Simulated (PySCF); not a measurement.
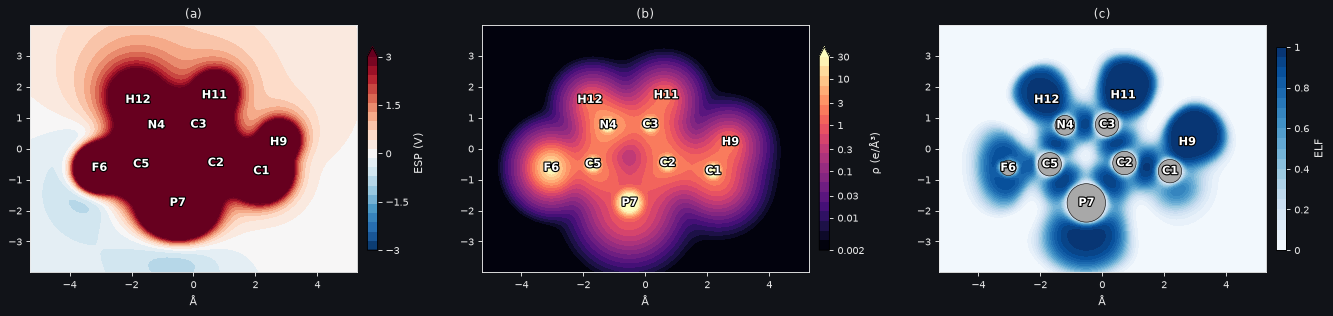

*C4H5FNP. (a) molecular electrostatic potential; (b) total electron density; (c) ELF on the plane of atoms C3, N4 and H12. Grey discs cover the atomic cores in the ELF map.*

Geometry: GFN2-xTB.

Theory: PySCF, PBE0/pcSseg-1, SCF density, gas phase, non-relativistic.

The calculation's input:

```
{"job": {"kind": "nmr", "xc": "PBE0", "basis": "pcSseg-1"}, "charge": 0, "multiplicity": 1}
C     -1.992146     0.272996    -0.015357
C     -0.499861     0.237123    -0.073921
C      0.260628    -0.822807     0.315815
N      1.597661    -0.611946     0.166436
C      1.866767     0.609904    -0.338264
F      3.163797     0.905132    -0.518815
P      0.494059     1.589385    -0.666151
H     -2.330346     1.089142     0.621044
H     -2.379582    -0.663261     0.380351
H     -2.409918     0.433949    -1.007823
H     -0.086732    -1.760669     0.709764
H      2.316871    -1.279634     0.400896
```

Launched as:

```sh
OMP_NUM_THREADS=1 python probes_run.py task.json out
```

**Interpret the plot.**

- The plane passes through C, N, F, P and H nuclei.
- C–F (1.34 Å): the density is about 2.3 e/Å³ at the midpoint; the ELF peaks at about 0.85 between the atoms, as expected for a shared but strongly polarised pair.
- C–N (1.35 Å): ρ is about 2.4 e/Å³ halfway; the ELF peaks at about 0.90 between the atoms: localised, covalent bonding.
- C–C (1.36 Å): the density is about 2.2 e/Å³ at the midpoint; the ELF peaks at about 0.95 between the atoms, as expected for localised, covalent bonding.
- C–P (1.72 Å): ρ at the midpoint is about 1.3 e/Å³; the ELF peaks at about 0.95 between the atoms, as expected for a covalent bond.
- N–H (1.01 Å): ρ at the midpoint is about 2.9 e/Å³; the ELF climbs to about 1 towards the hydrogen, as it does in any bond to H; a covalent bond by its length.
- The ELF also peaks beside P7 and F6, away from the bonds: lone-pair regions.
- Outside the dense part of the molecule the potential is most negative (−0.9 V) near P7.

The PBE0/pcSseg-1 NMR shielding run behind this (12 atoms in its input) took 58 s (wall time) on one thread (processor not recorded).
